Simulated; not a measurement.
# What a change does: single-point calculation on CH4AlBSi

System: CH4AlBSi, SMILES [BH2][AlH][C]#[SiH].
Method of run 1: RKS wB97M-V/def2-TZVPP.

The geometry comes from this level: PBE0-D4/def2-TZVP. Text and figures count atoms from 1; the logs count them from 0 in places.

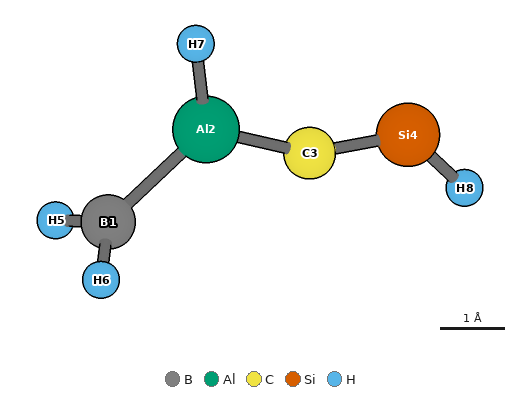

The structure as given in the input (ball-and-stick view, seen at a tilt; atoms are numbered from 1 in the order of the input). Sticks mark near contacts.

**Input file, run 1**
```yaml
crystal:
  periodic: [false, false, false]
  atoms:
    - {symbol: B, position_ang: [-0.448079, -1.810462, -1.016843]}
    - {symbol: Al, position_ang: [0.455997, -0.644413, 0.510508]}
    - {symbol: C, position_ang: [0.137076, 1.231594, 0.456413]}
    - {symbol: Si, position_ang: [0.264881, 2.797920, 0.966027]}
    - {symbol: H, position_ang: [-1.540565, -2.292934, -0.901305]}
    - {symbol: H, position_ang: [0.096363, -2.043138, -2.060444]}
    - {symbol: H, position_ang: [1.361984, -1.271451, 1.659989]}
    - {symbol: H, position_ang: [-0.327647, 4.032885, 0.385654]}
basis:
  gaussian: {orbitals: def2-TZVPP}
hamiltonian: {xc: {name: wB97M-V}}
```

Launched with:
```bash
dft run in.yaml --threads 2 --pin off --events-out ev --progress --plain --max-ram 4352MiB
```

Hardware: 2 threads of Arm Neoverse V2, 23 GiB of memory available, shared host.

**Output (run 1)**
```
Functional definition: wB97M-V
  parameter omega = 0.3/bohr
  parameter cx = 0.15
  parameter cx01 = 1.007
  parameter cx10 = 0.259
  parameter css00 = 0.443
  parameter css04 = -1.437
  parameter css10 = -4.535
  parameter css20 = -3.390
  parameter css43 = 4.278
  parameter cos00 = 1.000
  parameter cos10 = 1.358
  parameter cos20 = 2.924
  parameter cos21 = -8.812
  parameter cos60 = -1.390
  parameter cos61 = 9.142
  parameter b = 6.0
  parameter c = 0.01
  gx(w, u) = 1 - cx + cx01*u + cx10*w
  gss(w, u) = css00 + css04*u^4 + css10*w + css20*w^2 + css43*w^4*u^3
  gos(w, u) = cos00 + cos10*w + (cos20 + cos21*u)*w^2 + (cos60 + cos61*u)*w^6
  exchange = spin_sum(e_x_unif_sr(omega)*gx(b97_w, b97_u_x)) + cx*exact_x_sr(omega) + exact_x_lr(omega)
  correlation = spin_sum(e_c_pw_mod_same_spin*gss(b97_w, b97_u_same))
      + integral(e_c_pw_mod_opposite_spin*gos(b97_w_opposite, b97_u_opposite)) + vv10(b, c)
1148 factors; their error is unknown
284 factors; integrals over basis functions are off by at most 2.8e-5 eV
mean field evaluation 1: about -16237.2255 eV, gradient 5.9e1 eV
mean field evaluation 2: about -16220.2562 eV, gradient 8.9e1 eV
mean field evaluation 4: about -16246.6850 eV, gradient 2.7e0 eV
mean field evaluation 8: about -16246.7382 eV, gradient 2.6e-1 eV
mean field evaluation 16: about -16246.7405 eV, gradient 6.9e-4 eV
mean field -16246.74053815 eV, -597.0567023407 hartree, gradient 8.1e-5 eV, S^2 0.000000; 0 other end points of the search recorded, 0 dependent functions left out
reference -16246.74059965 eV, -597.0567046008 hartree; 21, 21 occupied and 181, 181 virtual orbitals, 1148 factors
Total energy: -16246.74059965 eV, -597.0567046008 hartree
```

The input of run 2 differs as follows (lines with − go, lines with + come):
```diff
-    - {symbol: B, position_ang: [-0.448079, -1.810462, -1.016843]}
-    - {symbol: Al, position_ang: [0.455997, -0.644413, 0.510508]}
-    - {symbol: C, position_ang: [0.137076, 1.231594, 0.456413]}
-    - {symbol: Si, position_ang: [0.264881, 2.797920, 0.966027]}
-    - {symbol: H, position_ang: [-1.540565, -2.292934, -0.901305]}
-    - {symbol: H, position_ang: [0.096363, -2.043138, -2.060444]}
-    - {symbol: H, position_ang: [1.361984, -1.271451, 1.659989]}
-    - {symbol: H, position_ang: [-0.327647, 4.032885, 0.385654]}
+    - {symbol: B, position_ang: [-0.461596, -2.057650, -1.151134]}
+    - {symbol: Al, position_ang: [-0.216593, -0.196918, -0.251710]}
+    - {symbol: C, position_ang: [-0.009667, 1.380263, 0.512831]}
+    - {symbol: Si, position_ang: [0.179215, 2.881972, 1.237773]}
+    - {symbol: H, position_ang: [-1.463237, -2.689510, -0.993134]}
+    - {symbol: H, position_ang: [0.394457, -2.525480, -1.840869]}
+    - {symbol: H, position_ang: [0.765864, 3.109247, 2.585009]}
+    - {symbol: H, position_ang: [-0.214842, 4.178400, 0.625467]}
```

Predict how the results change.

With the same method and basis, run 2 lies 12.3 kcal/mol lower.

**Output (run 2)**
```
Functional definition: wB97M-V
  parameter omega = 0.3/bohr
  parameter cx = 0.15
  parameter cx01 = 1.007
  parameter cx10 = 0.259
  parameter css00 = 0.443
  parameter css04 = -1.437
  parameter css10 = -4.535
  parameter css20 = -3.390
  parameter css43 = 4.278
  parameter cos00 = 1.000
  parameter cos10 = 1.358
  parameter cos20 = 2.924
  parameter cos21 = -8.812
  parameter cos60 = -1.390
  parameter cos61 = 9.142
  parameter b = 6.0
  parameter c = 0.01
  gx(w, u) = 1 - cx + cx01*u + cx10*w
  gss(w, u) = css00 + css04*u^4 + css10*w + css20*w^2 + css43*w^4*u^3
  gos(w, u) = cos00 + cos10*w + (cos20 + cos21*u)*w^2 + (cos60 + cos61*u)*w^6
  exchange = spin_sum(e_x_unif_sr(omega)*gx(b97_w, b97_u_x)) + cx*exact_x_sr(omega) + exact_x_lr(omega)
  correlation = spin_sum(e_c_pw_mod_same_spin*gss(b97_w, b97_u_same))
      + integral(e_c_pw_mod_opposite_spin*gos(b97_w_opposite, b97_u_opposite)) + vv10(b, c)
1148 factors; their error is unknown
284 factors; integrals over basis functions are off by at most 2.6e-5 eV
mean field evaluation 1: about -16236.7419 eV, gradient 6.5e1 eV
mean field evaluation 2: about -16209.8461 eV, gradient 9.8e1 eV
mean field evaluation 4: about -16247.1726 eV, gradient 4.7e0 eV
mean field evaluation 8: about -16247.2632 eV, gradient 8.5e-2 eV
mean field evaluation 16: about -16247.2726 eV, gradient 1.9e-4 eV
mean field -16247.27262096 eV, -597.0762560234 hartree, gradient 6.5e-5 eV, S^2 0.000000; 0 other end points of the search recorded, 0 dependent functions left out
reference -16247.27268074 eV, -597.0762582203 hartree; 21, 21 occupied and 181, 181 virtual orbitals, 1148 factors
Total energy: -16247.27268074 eV, -597.0762582203 hartree
```

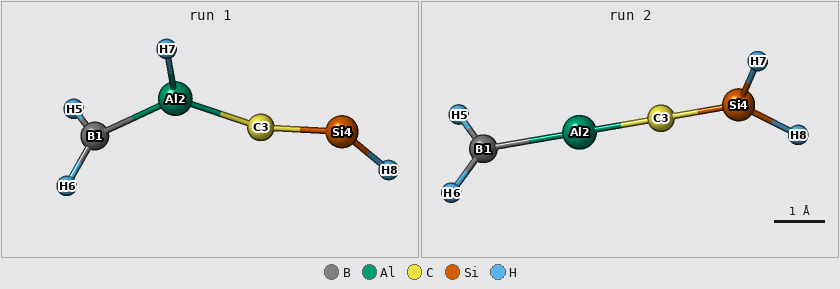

The two input geometries at one scale (ball-and-stick view, seen at a tilt). The atom that moves furthest after the best rigid fit is H7 (3.49 Å). Largest moves by element: H 3.49 Å, Al 1.15 Å, Si 0.95 Å, B 0.79 Å, C 0.48 Å. Among the contacts that change: Al2–H7 1.592 → 4.466 Å, Si4–H7 4.271 → 1.487 Å, Al2–C3 1.904 → 1.765 Å, B1–Al2 2.124 → 2.081 Å.

**The two runs side by side**

```csv
quantity,run 1,run 2
outcome,converged,converged
total energy (hartree),−597.056705,−597.076258
basis functions,202,202
wall time (shared host),9.5 s,9 s
```
